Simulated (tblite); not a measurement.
## Frequency calculation, with input and output: C3H6FSi

The run: frequency calculation of C3H6FSi, multiplicity 2, SMILES [CH]=CC[SiH2]F. Method and program: GFN1-xTB, R-SCC (tblite 0.8.0).

The geometry was optimised with GFN1-xTB.

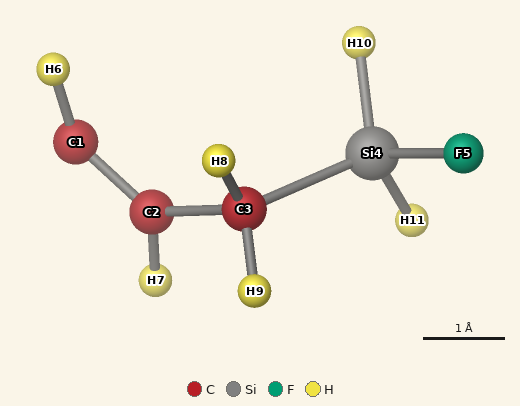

The input geometry (ball-and-stick view, seen at a tilt; atoms are numbered from 1 in the order of the input). Bond lengths as drawn: C–C 1.29 to 1.54 Å, C–H 1.07 to 1.10 Å, C–Si 1.91 Å, F–Si 1.59 Å and H–Si 1.45 Å.

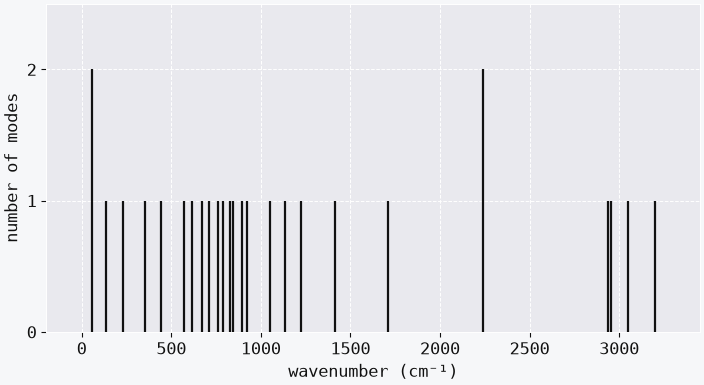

Harmonic vibrational wavenumbers from the force constants; neighbouring modes closer than 14 cm⁻¹ are counted in one stick. 27 modes from 54 to 3200 cm⁻¹, none imaginary.

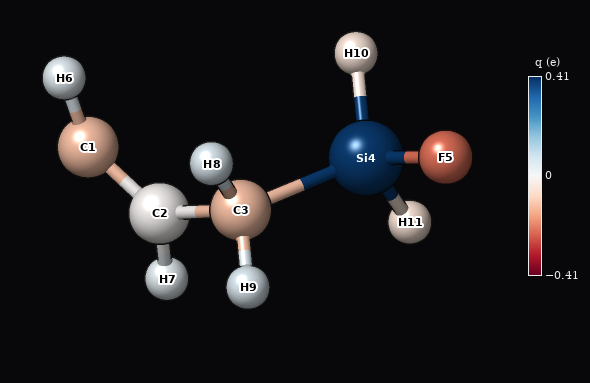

Mulliken charges, as the colour of each atom (ball-and-stick view, seen on its broad side; atoms are numbered from 1 in the order of the input). By element: C −0.12 to −0.01, Si +0.39, F −0.22 and H −0.05 to +0.05 e.

The input and output of the run follow.

The input (script.py)
```python
"""GFN1-xTB harmonic vibrations with ASE"""
import json
import numpy as np
from ase.io import read
from tblite.ase import TBLite
from ase.units import kJ, mol as mol_
from ase.units import Debye
from ase.vibrations import Vibrations
from ase.thermochemistry import IdealGasThermo

molecule = read("input.xyz")
start = molecule.get_positions()

molecule.calc = TBLite(method="GFN1-xTB", multiplicity=2, accuracy=0.1, verbosity=0)
print(f"E: {molecule.get_potential_energy() / (kJ / mol_):.6f} kJ/mol")
print(f"Dipole: {np.linalg.norm(molecule.get_dipole_moment()) / Debye:.4f} D")
print("Charges:", np.round(molecule.get_charges(), 4))
vib = Vibrations(molecule, delta=0.005, nfree=2)
vib.run()
vib.summary()
nvib = 3 * len(molecule) - 6
keep = np.sort(np.argsort(np.abs(vib.get_energies()))[-nvib:])  # drop translations and rotations, keep imaginary modes
hnu = vib.get_energies()[keep]
thermo = IdealGasThermo(vib_energies=hnu, potentialenergy=molecule.get_potential_energy(), atoms=molecule, geometry="nonlinear",
                        symmetrynumber=1, spin=0.5, ignore_imag_modes=True)
G = thermo.get_gibbs_energy(temperature=298.15, pressure=100000.0)
H, S = thermo.get_enthalpy(298.15, verbose=False), thermo.get_entropy(298.15, 100000.0, verbose=False)
json.dump(dict(energy=molecule.get_potential_energy(), forces=molecule.get_forces().tolist(), dipole=molecule.get_dipole_moment().tolist(), charges=molecule.get_charges().tolist(),
               symbols=molecule.get_chemical_symbols(), start=start.tolist(), final=molecule.positions.tolist(), hnu=[[e.real, e.imag] for e in hnu], G=G, H=H, S=S, zpe=thermo.get_ZPE_correction()), open("results.json", "w"))
```

File input.xyz
```
11

C     -0.000035     1.932262     1.212364
C     -0.480116     1.277711     0.205214
C     -0.676753    -0.248083     0.154919
Si     0.734155    -1.103613    -0.805384
F      0.457770    -2.666065    -0.816932
H      0.383479     1.708986     2.188547
H     -0.790379     1.784513    -0.705618
H     -0.738752    -0.621064     1.187203
H     -1.663606    -0.434626    -0.290360
H      2.003937    -0.929635    -0.136131
H      0.770310    -0.700376    -2.193821
```

Launch command:
```bash
python script.py
```

Output
```
E: -43397.585723 kJ/mol
Dipole: 0.5416 D
Charges: [-0.1199 -0.0066 -0.12    0.394  -0.2242  0.0406  0.0335  0.0536  0.0536
 -0.0511 -0.0533]
---------------------
  #    meV     cm^-1
---------------------
  0    0.7i      5.5i
  1    0.0i      0.1i
  2    0.0i      0.0i
  3    0.0       0.1
  4    0.2       1.9
  5    0.3       2.6
  6    6.7      53.8
  7    6.9      55.6
  8   16.5     132.8
  9   28.4     229.2
 10   43.6     351.4
 11   55.0     443.9
 12   70.7     570.3
 13   76.1     613.8
 14   83.5     673.3
 15   87.8     708.4
 16   94.3     760.3
 17   97.9     789.8
 18  102.5     826.7
 19  104.7     844.3
 20  110.6     892.1
 21  114.4     922.9
 22  130.2    1050.2
 23  140.9    1136.3
 24  151.5    1222.3
 25  175.1    1412.3
 26  211.6    1706.8
 27  277.7    2239.9
 28  278.2    2243.8
 29  364.2    2937.3
 30  366.4    2955.0
 31  377.8    3047.0
 32  396.7    3199.6
---------------------
Zero-point energy: 1.985 eV
Enthalpy components at T = 298.15 K:
===============================
Enthalpy components at T = 298.15 K:
===============================
E_pot               -449.784 eV
E_ZPE                  1.985 eV
Cv_trans (0->T)        0.039 eV
Cv_rot (0->T)          0.039 eV
Cv_vib (0->T)          0.123 eV
-------------------------------
U                   -447.599 eV
===============================
(C_v -> C_p)           0.026 eV
-------------------------------
H                   -447.573 eV
===============================

Entropy components at T = 298.15 K and P = 100000.0 Pa:
=================================================
{"":15s}{"S":13s}     {"T*S:13s}
S_trans (1 bar)    0.0017086 eV/K        0.509 eV
S_rot              0.0011492 eV/K        0.343 eV
S_elec             0.0000597 eV/K        0.018 eV
S_vib              0.0008192 eV/K        0.244 eV
S (1 bar -> P)    -0.0000000 eV/K       -0.000 eV
-------------------------------------------------
S                  0.0037368 eV/K        1.114 eV
=================================================

Free energy components at T = 298.15 K and P = 100000.0 Pa:
=======================
    H       -447.573 eV
 -T*S         -1.114 eV
-----------------------
    G       -448.688 eV
=======================
```

Key numbers

- outcome: converged
- total energy: −16.529267 hartree
- largest force: 0.002 eV/Å
- zero-point energy: 0.072945 hartree
- dipole moment: 0.54 D
- wavenumbers, lowest and highest: 54 and 3200 cm⁻¹
- hardware: 1 thread of Intel Xeon @ 2.50GHz (Skylake/Cascade Lake), 128 GiB of memory available, shared host
- wall time: 2 s
- peak memory: 0.12 GiB

The record of the run, not the program, notes: no spin polarisation.
